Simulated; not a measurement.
# ClGeH7Si: the cost of one run

Method: RKS PBE0/def2-SVP.

## (1) The structure to begin with

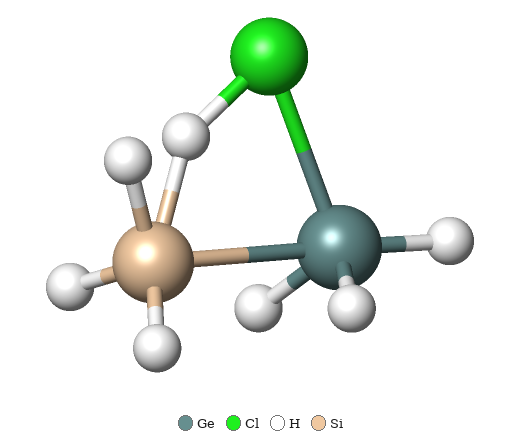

Start, viewed from a chosen angle; germanium teal, chlorine green, hydrogen white, silicon light orange.

As a file:

```xyz
10

Ge    0.0000    0.0000    0.0000
Cl    0.0000    0.0000    2.5700
H     1.4616    0.0000   -0.5162
H    -0.7300    1.2648   -0.5162
H    -0.7300   -1.2648   -0.5162
Si   -2.4768    0.0000    0.8230
H    -3.2648   -0.9102   -0.0029
H    -2.5280   -0.4389    2.2145
H    -3.0252    1.3491    0.7184
H    -1.4560    0.0000    2.0937
```

## (2) Pulling towards end A

Springs on the bonds that form and break draw the guess towards this end; the thresholds are loose.

input.yaml

```yaml
crystal:
  periodic: [false, false, false]
  atoms:
    - { symbol: Ge, position_ang: [0.0, 0.0, 0.0] }
    - { symbol: Cl, position_ang: [0.0, 0.0, 2.57] }
    - { symbol: H, position_ang: [1.4616, 0.0, -0.5162] }
    - { symbol: H, position_ang: [-0.73, 1.2648, -0.5162] }
    - { symbol: H, position_ang: [-0.73, -1.2648, -0.5162] }
    - { symbol: Si, position_ang: [-2.4768, 0.0, 0.823] }
    - { symbol: H, position_ang: [-3.2648, -0.9102, -0.0029] }
    - { symbol: H, position_ang: [-2.528, -0.4389, 2.2145] }
    - { symbol: H, position_ang: [-3.0252, 1.3491, 0.7184] }
    - { symbol: H, position_ang: [-1.456, 0.0, 2.0937] }
basis:
  gaussian: { orbitals: def2-SVP }
hamiltonian:
  xc: pbe0
relax:
  f_tol: 0.15
  max_steps: 25
  restrain:
    - { distance: [0, 5], at: 3.51, k: 30.0 }
    - { distance: [9, 1], at: 2.57, k: 30.0 }
    - { distance: [0, 1], at: 2.22, k: 30.0 }
    - { distance: [9, 5], at: 1.46, k: 30.0 }
```

On the command line:

```bash
$ dft run input.yaml --threads 2 --pin off --max-ram 3072MiB --backend cpu --events-out ev --progress --plain --runs-dir out
```

What time and memory should one allow on 2 threads of Intel Xeon Platinum 8259CL at 2.50GHz (Skylake/Cascade Lake), shared host?

About 44 s, with a peak of 0.26 GiB.
